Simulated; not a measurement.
# Charge states of Au_Ga in GaN

Au on a Ga site (Au_Ga) in GaN (F4̄3m), in a supercell of 54 atoms, by r²SCAN. Formation energies are given with chemical potentials of the pure elements. For Ga that is the Ga-rich limit. Other conditions shift all charge states alike, by an amount that depends on the compounds of Au too. The solid line is the lowest formation energy, dotted lines continue each charge state, and the slope is the charge.

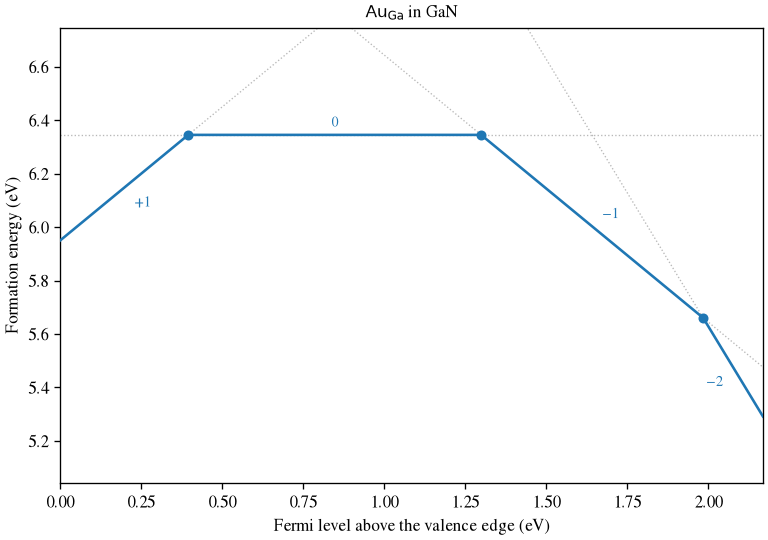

As the Fermi level rises through the gap, the lowest state goes +1 → 0 → −1 → −2. The transition levels are ε(+1/0) = 0.40 eV, ε(0/−1) = 1.30 eV and ε(−1/−2) = 1.98 eV, counted from the valence edge. ε(−1/−2) lies so close to a band edge that a cell of 54 atoms can't tell it from a shallow level.

| charge state | formation energy at the valence edge (eV) | at the conduction edge (eV) |
| --- | --- | --- |
| +1 | 5.95 | 8.12 |
| 0 | 6.35 | 6.35 |
| −1 | 7.64 | 5.48 |
| −2 | 9.63 | 5.29 |

Charge states from +1 to −2 were run. Charged states carry corrections for the periodic images and the potential's zero, of up to 0.48 eV. The gap is 2.17 eV in r²SCAN, as a rule still less than the measured one. Au is taken from the pure element. If one of its compounds is more stable under these conditions, the defect costs more, by the same amount in every charge state.

Unless a measurement is named, the values are calculated.

Measured cost of this study's runs, whether or not they are used above, all on 8 threads of Arm Neoverse N1, shared host:

| run | level | formula | atoms | charge | k-mesh | cutoff | runs | wall time |
| --- | --- | --- | --- | --- | --- | --- | --- | --- |
| relaxation of atoms | r2SCAN | Ga26AuN27 | 54 | -2 | 2×2×2 | 500 eV | 1 | 4.9 min |
| relaxation of atoms | r2SCAN, spin-polarised | Ga26AuN27 | 54 | -1 | 2×2×2 | 500 eV | 1 | 23 min |
| relaxation of atoms | r2SCAN | Ga26AuN27 | 54 | 0 | 2×2×2 | 500 eV | 1 | 16 min |
| relaxation of atoms | r2SCAN, spin-polarised | Ga26AuN27 | 54 | 0 | 2×2×2 | 500 eV | 1 | 15 min |
| relaxation of atoms | r2SCAN, spin-polarised | Ga26AuN27 | 54 | +1 | 2×2×2 | 500 eV | 2 | 11 to 17 min each |
| relaxation of atoms | r2SCAN | GaN | 2 | 0 | 6×6×6 | 500 eV | 1 | 1.6 s |
| SCF, from a saved state | r2SCAN | Ga26AuN27 | 54 | -2 | 2×2×2 | 500 eV | 1 | 44 s |
| SCF and fields at the nuclei, from a saved state | r2SCAN, spin-polarised | Ga26AuN27 | 54 | -1 | 2×2×2 | 500 eV | 1 | 1.7 min |
| SCF, from a saved state | r2SCAN | Ga26AuN27 | 54 | 0 | 2×2×2 | 500 eV | 3 | 49 s to 33 min each |
| SCF and fields at the nuclei, from a saved state | r2SCAN, spin-polarised | Ga26AuN27 | 54 | 0 | 2×2×2 | 500 eV | 1 | 1.9 min |
| SCF and fields at the nuclei, from a saved state | r2SCAN, spin-polarised | Ga26AuN27 | 54 | +1 | 2×2×2 | 500 eV | 2 | 1.7 to 1.8 min each |
| SCF and bands | r2SCAN | GaN | 2 | 0 | 6×6×6 | 500 eV | 1 | 1.7 s |
| place-levels (post-processing) | r2SCAN | Ga26AuN27 | 54 | 0 | – | – | 1 | 0.74 s |

Each time is that of one step. Some steps read the files of earlier runs, which need not all be listed here.
